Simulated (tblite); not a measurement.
## Run report: C4H3NO2S, geometry relaxation

- system: C4H3NO2S
- method: GFN2-xTB geometry optimisation, gas phase (tblite 0.8.0)

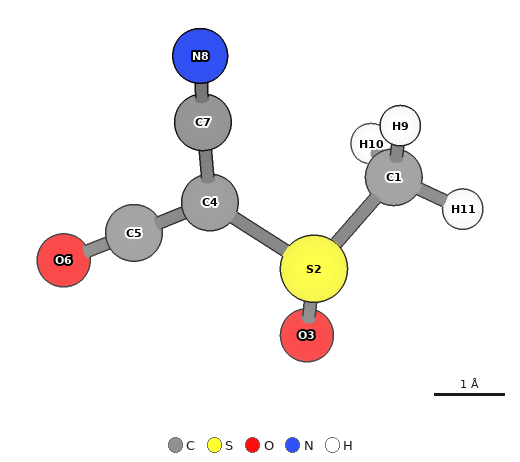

The structure as given in the input (ball-and-stick view, seen at a tilt; atoms are numbered from 1 in the order of the input). Bond lengths as drawn: C–C 1.29 to 1.41 Å, C–H 1.09 to 1.10 Å, C–N 1.17 Å, C–O 1.18 Å, C–S 1.77 to 1.81 Å and O–S 1.49 Å.

Input
```
{"job": {"xc": "GFN2-xTB", "basis": "xTB", "kind": "relax"}, "charge": 0, "multiplicity": 1}
C     -1.631700    -0.362400     0.283200
S     -0.599200     0.480800    -0.945500
O     -0.547000    -0.391200    -2.157100
C      0.962900     0.289100    -0.130900
C      2.029200    -0.073800    -0.758600
O      3.015500    -0.385000    -1.321800
C      1.132800     0.801600     1.175500
N      1.229200     1.226500     2.260000
H     -1.685800     0.229100     1.202000
H     -1.251100    -1.357900     0.501300
H     -2.649400    -0.454100    -0.134200
```

The first line tells a small driver script what to run in tblite; the rest is the geometry in Å.

Machine: 1 CPU thread, shared host.

Run as:
```bash
OMP_NUM_THREADS=1 python <driver script> task.json out
```

What the program printed
```
step      E/eV     max force
  0    -660.79232    3.593
  1    -660.53083    9.844
  2    -660.98213    1.392
  3    -660.98877    1.565
  4    -661.00137    0.799
  5    -661.00945    0.524
  6    -661.01383    0.183
  7    -661.01774    0.186
  8    -661.02268    0.331
  9    -661.02566    0.266
 10    -661.02831    0.141
 11    -661.03007    0.127
 12    -661.03184    0.161
 13    -661.03414    0.219
 14    -661.03719    0.224
 15    -661.04012    0.165
 16    -661.04247    0.163
 17    -661.04475    0.180
 18    -661.04736    0.197
 19    -661.04985    0.182
 20    -661.05137    0.086
 21    -661.05195    0.062
 22    -661.05220    0.043
 23    -661.05245    0.057
 24    -661.05277    0.054
 25    -661.05312    0.057
 26    -661.05342    0.056
 27    -661.05368    0.050
 28    -661.05393    0.063
 29    -661.05415    0.042
 30    -661.05428    0.021
 31    -661.05434    0.024
 32    -661.05438    0.022
 33    -661.05444    0.031
 34    -661.05452    0.026
 35    -661.05462    0.031
 36    -661.05472    0.032
 37    -661.05482    0.040
 38    -661.05494    0.044
 39    -661.05507    0.034
 40    -661.05516    0.032
 41    -661.05523    0.025
 42    -661.05529    0.021
 43    -661.05536    0.035
 44    -661.05545    0.038
 45    -661.05552    0.024
 46    -661.05556    0.020
 47    -661.05559    0.021
 48    -661.05562    0.023
 49    -661.05567    0.025
 50    -661.05574    0.025
 51    -661.05581    0.027
 52    -661.05589    0.024
 53    -661.05598    0.035
 54    -661.05612    0.040
 55    -661.05633    0.052
 56    -661.05655    0.046
 57    -661.05673    0.030
 58    -661.05685    0.034
 59    -661.05693    0.030
 60    -661.05700    0.027
 61    -661.05706    0.024
 62    -661.05712    0.027
 63    -661.05719    0.028
 64    -661.05728    0.039
 65    -661.05738    0.041
 66    -661.05745    0.054
 67    -661.05751    0.016
 68    -661.05754    0.034
 69    -661.05757    0.044
 70    -661.05759    0.042
 71    -661.05763    0.013
 72    -661.05765    0.013
 73    -661.05769    0.021
 74    -661.05773    0.025
 75    -661.05777    0.017
 76    -661.05780    0.013
 77    -661.05783    0.012
 78    -661.05784    0.010
 79    -661.05785    0.007
 80    -661.05786    0.006
 81    -661.05786    0.007
 82    -661.05787    0.012
 83    -661.05789    0.018
 84    -661.05792    0.025
 85    -661.05798    0.028
 86    -661.05805    0.026
 87    -661.05814    0.030
 88    -661.05822    0.026
 89    -661.05830    0.026
 90    -661.05836    0.024
 91    -661.05839    0.018
 92    -661.05840    0.008
 93    -661.05841    0.005
 94    -661.05841    0.005
 95    -661.05841    0.005
 96    -661.05842    0.004
 97    -661.05842    0.003
```

Trajectory as extended XYZ (Å, eV, eV/Å), 12 frames, from step=0 to step=97
```
11
Properties=species:S:1:pos:R:3:forces:R:3 step=0 energy=-660.79232
C    -1.6317   -0.3624    0.2832   -0.7000  -0.4020   0.4440
S    -0.5992    0.4808   -0.9455   -1.2130  -0.2910  -2.5880
O    -0.5470   -0.3912   -2.1571   -0.0670   0.9440   1.6510
C     0.9629    0.2891   -0.1309    0.6570   0.2290   1.6970
C     2.0292   -0.0738   -0.7586    3.0300  -0.8440  -1.7370
O     3.0155   -0.3850   -1.3218   -2.0780   0.5040   1.1180
C     1.1328    0.8016    1.1755   -0.0090   0.8240   2.1220
N     1.2292    1.2265    2.2600   -0.2700  -1.0020  -2.5090
H    -1.6858    0.2291    1.2020    0.1470  -0.0710  -0.2650
H    -1.2511   -1.3579    0.5013   -0.0080   0.0470  -0.0370
H    -2.6494   -0.4541   -0.1342    0.5090   0.0620   0.1050
11
Properties=species:S:1:pos:R:3:forces:R:3 step=8 energy=-661.02268
C    -1.6460   -0.3717    0.2862    0.0040   0.0160   0.0140
S    -0.6393    0.5028   -0.9883    0.1580  -0.2520  -0.1460
O    -0.5645   -0.3932   -2.1313   -0.0830   0.1600   0.1690
C     1.0089    0.2972   -0.0998    0.0380   0.1180   0.0700
C     2.0730   -0.0607   -0.7596    0.0520  -0.0400  -0.0640
O     3.0050   -0.4126   -1.3431   -0.1250  -0.0200   0.0020
C     1.1191    0.8049    1.1964   -0.0120   0.0120  -0.0210
N     1.2108    1.2243    2.2603   -0.1180  -0.0240   0.0130
H    -1.6677    0.2315    1.1881    0.0320  -0.0030  -0.0160
H    -1.2465   -1.3596    0.4942    0.0200   0.0430  -0.0590
H    -2.6473   -0.4604   -0.1290    0.0350  -0.0090   0.0380
11
Properties=species:S:1:pos:R:3:forces:R:3 step=17 energy=-661.04475
C    -1.6075   -0.3615    0.2926   -0.0210   0.0040  -0.0080
S    -0.6174    0.5075   -0.9943    0.0930  -0.0690   0.0310
O    -0.5717   -0.4029   -2.1228    0.0530   0.0710   0.0640
C     1.0465    0.3370   -0.0901   -0.0410   0.0400  -0.0110
C     2.0743   -0.0807   -0.7684    0.0400   0.0610  -0.0080
O     2.9527   -0.4702   -1.4097   -0.1050  -0.0230   0.0450
C     1.0957    0.8351    1.2119   -0.1000  -0.1380  -0.0580
N     1.0750    1.2096    2.2970   -0.0050   0.0320  -0.0810
H    -1.6223    0.2315    1.2011    0.0750  -0.0470  -0.0100
H    -1.2065   -1.3555    0.4662    0.0220   0.0630   0.0270
H    -2.6133   -0.4472   -0.1095   -0.0110   0.0040   0.0070
11
Properties=species:S:1:pos:R:3:forces:R:3 step=26 energy=-661.05342
C    -1.5832   -0.3560    0.2974   -0.0010  -0.0080  -0.0210
S    -0.6040    0.5160   -0.9978   -0.0060  -0.0140   0.0120
O    -0.5410   -0.3913   -2.1264   -0.0170   0.0170   0.0100
C     1.0455    0.3439   -0.0904   -0.0240   0.0020  -0.0070
C     2.0640   -0.0822   -0.7751    0.0170  -0.0210   0.0490
O     2.9149   -0.5040   -1.4313   -0.0190   0.0180   0.0080
C     1.0539    0.8220    1.2160    0.0240   0.0090  -0.0200
N     1.0020    1.2132    2.2938   -0.0100  -0.0090  -0.0160
H    -1.5721    0.2278    1.2121    0.0300  -0.0180  -0.0370
H    -1.1779   -1.3491    0.4610    0.0100   0.0150   0.0060
H    -2.5967   -0.4376   -0.0852   -0.0050   0.0100   0.0170
11
Properties=species:S:1:pos:R:3:forces:R:3 step=35 energy=-661.05462
C    -1.5780   -0.3595    0.2945    0.0140   0.0090  -0.0040
S    -0.6084    0.5186   -1.0021   -0.0050  -0.0110   0.0060
O    -0.5472   -0.3809   -2.1365   -0.0030   0.0050  -0.0010
C     1.0389    0.3426   -0.0909   -0.0120   0.0030  -0.0090
C     2.0601   -0.0902   -0.7668    0.0140   0.0130   0.0140
O     2.9141   -0.5077   -1.4214   -0.0040  -0.0110   0.0090
C     1.0464    0.8241    1.2140    0.0080  -0.0030  -0.0170
N     0.9909    1.2162    2.2913   -0.0030   0.0020  -0.0020
H    -1.5428    0.2263    1.2066   -0.0150  -0.0180   0.0010
H    -1.1694   -1.3520    0.4550   -0.0170   0.0100  -0.0170
H    -2.5991   -0.4348   -0.0697    0.0220   0.0000   0.0220
11
Properties=species:S:1:pos:R:3:forces:R:3 step=44 energy=-661.05545
C    -1.5717   -0.3618    0.2956    0.0000   0.0030  -0.0090
S    -0.6159    0.5259   -1.0060   -0.0140  -0.0210   0.0280
O    -0.5622   -0.3712   -2.1427    0.0090   0.0090   0.0020
C     1.0335    0.3503   -0.1010    0.0040   0.0030  -0.0010
C     2.0613   -0.0927   -0.7598   -0.0080  -0.0050  -0.0020
O     2.9237   -0.5235   -1.3946    0.0070  -0.0020  -0.0060
C     1.0401    0.8327    1.2038    0.0050   0.0000   0.0000
N     0.9844    1.2216    2.2821   -0.0020   0.0130   0.0020
H    -1.5219    0.2071    1.2179    0.0030  -0.0160  -0.0140
H    -1.1668   -1.3599    0.4308   -0.0170   0.0180  -0.0070
H    -2.5990   -0.4260   -0.0520    0.0120  -0.0020   0.0060
11
Properties=species:S:1:pos:R:3:forces:R:3 step=52 energy=-661.05589
C    -1.5708   -0.3674    0.2947   -0.0020  -0.0080   0.0040
S    -0.6188    0.5319   -1.0002   -0.0010  -0.0230   0.0040
O    -0.5631   -0.3577   -2.1426    0.0000   0.0070  -0.0180
C     1.0349    0.3546   -0.1034   -0.0070  -0.0090   0.0070
C     2.0602   -0.0999   -0.7581    0.0100   0.0070   0.0130
O     2.9271   -0.5361   -1.3832   -0.0110  -0.0040  -0.0110
C     1.0424    0.8425    1.1993   -0.0110   0.0080  -0.0100
N     0.9769    1.2399    2.2739    0.0120   0.0110   0.0150
H    -1.5044    0.1860    1.2247   -0.0050  -0.0110   0.0040
H    -1.1762   -1.3715    0.4088    0.0100   0.0010   0.0000
H    -2.6028   -0.4198   -0.0400    0.0050   0.0220  -0.0080
11
Properties=species:S:1:pos:R:3:forces:R:3 step=61 energy=-661.05706
C    -1.5671   -0.3906    0.2907   -0.0050   0.0030   0.0030
S    -0.6189    0.5402   -0.9850   -0.0030  -0.0040  -0.0010
O    -0.5662   -0.3186   -2.1507    0.0070  -0.0070   0.0020
C     1.0376    0.3538   -0.0939   -0.0150   0.0040  -0.0010
C     2.0591   -0.1157   -0.7435   -0.0060   0.0020   0.0130
O     2.9183   -0.5698   -1.3667   -0.0100  -0.0030  -0.0040
C     1.0433    0.8800    1.1939    0.0100  -0.0060  -0.0040
N     0.9760    1.3090    2.2561    0.0090   0.0070   0.0110
H    -1.4633    0.1139    1.2446    0.0040   0.0080   0.0070
H    -1.2062   -1.4119    0.3500    0.0140   0.0010  -0.0200
H    -2.6072   -0.3877   -0.0215   -0.0050  -0.0060  -0.0070
11
Properties=species:S:1:pos:R:3:forces:R:3 step=70 energy=-661.05759
C    -1.5666   -0.3970    0.2864    0.0000   0.0050  -0.0140
S    -0.6201    0.5443   -0.9816    0.0050   0.0060   0.0030
O    -0.5614   -0.3126   -2.1485    0.0050   0.0010  -0.0080
C     1.0337    0.3572   -0.0853   -0.0210   0.0130   0.0010
C     2.0503   -0.1218   -0.7352    0.0150  -0.0060  -0.0070
O     2.9024   -0.5842   -1.3619   -0.0070  -0.0060   0.0030
C     1.0473    0.8949    1.1975    0.0040  -0.0080  -0.0350
N     0.9882    1.3371    2.2546    0.0030   0.0110   0.0400
H    -1.4501    0.0873    1.2490    0.0030   0.0050   0.0140
H    -1.2091   -1.4202    0.3154    0.0070  -0.0220   0.0100
H    -2.6091   -0.3824   -0.0164   -0.0130  -0.0010  -0.0050
11
Properties=species:S:1:pos:R:3:forces:R:3 step=79 energy=-661.05785
C    -1.5651   -0.4038    0.2828    0.0010   0.0000  -0.0030
S    -0.6226    0.5483   -0.9812    0.0010   0.0020   0.0070
O    -0.5544   -0.3033   -2.1515   -0.0030   0.0030  -0.0010
C     1.0306    0.3693   -0.0837   -0.0040  -0.0010   0.0000
C     2.0424   -0.1249   -0.7303    0.0020  -0.0020   0.0000
O     2.8883   -0.6005   -1.3553    0.0000  -0.0020   0.0000
C     1.0500    0.9092    1.1982    0.0000  -0.0020  -0.0020
N     0.9984    1.3490    2.2570    0.0000   0.0030   0.0000
H    -1.4414    0.0717    1.2494   -0.0040   0.0020   0.0010
H    -1.2111   -1.4290    0.3026    0.0060  -0.0020   0.0000
H    -2.6096   -0.3833   -0.0139    0.0000  -0.0020  -0.0010
11
Properties=species:S:1:pos:R:3:forces:R:3 step=88 energy=-661.05822
C    -1.5601   -0.4151    0.2787   -0.0050   0.0100  -0.0050
S    -0.6267    0.5671   -0.9697    0.0010  -0.0060   0.0130
O    -0.5610   -0.2598   -2.1575    0.0030   0.0000  -0.0050
C     1.0299    0.3763   -0.0791   -0.0240  -0.0100   0.0020
C     2.0308   -0.1433   -0.7223    0.0070   0.0110   0.0010
O     2.8672   -0.6368   -1.3467   -0.0080  -0.0030   0.0050
C     1.0553    0.9251    1.1991    0.0210   0.0040  -0.0120
N     1.0141    1.3768    2.2533   -0.0100  -0.0050  -0.0040
H    -1.4570    0.0605    1.2476    0.0120  -0.0110   0.0100
H    -1.1845   -1.4329    0.2964    0.0020   0.0130   0.0070
H    -2.6026   -0.4153   -0.0259    0.0000  -0.0040  -0.0130
11
Properties=species:S:1:pos:R:3:forces:R:3 step=97 energy=-661.05842
C    -1.5565   -0.4223    0.2761    0.0000   0.0000   0.0000
S    -0.6298    0.5789   -0.9615    0.0010   0.0000   0.0010
O    -0.5650   -0.2317   -2.1607    0.0010   0.0000   0.0000
C     1.0273    0.3796   -0.0765   -0.0030   0.0000  -0.0010
C     2.0233   -0.1535   -0.7163   -0.0020   0.0000   0.0000
O     2.8532   -0.6628   -1.3363    0.0020   0.0000  -0.0010
C     1.0601    0.9394    1.1967    0.0000   0.0000   0.0000
N     1.0186    1.3983    2.2477    0.0000   0.0000   0.0000
H    -1.4552    0.0420    1.2508   -0.0010   0.0000   0.0010
H    -1.1720   -1.4367    0.2841    0.0010  -0.0010   0.0000
H    -2.5984   -0.4286   -0.0301    0.0010   0.0010   0.0000
```

Summary

```json
{"quantity": "outcome", "value": "converged"}
{"quantity": "total energy", "value": "−661.0584 eV"}
{"quantity": "peak memory", "value": "0.18 GiB"}
```

Cost: the GFN2-xTB geometry optimisation behind this (11 atoms in its input) needed 0.4 s of wall time on one thread of Intel Xeon Platinum 8581C. The machine was shared with other jobs.
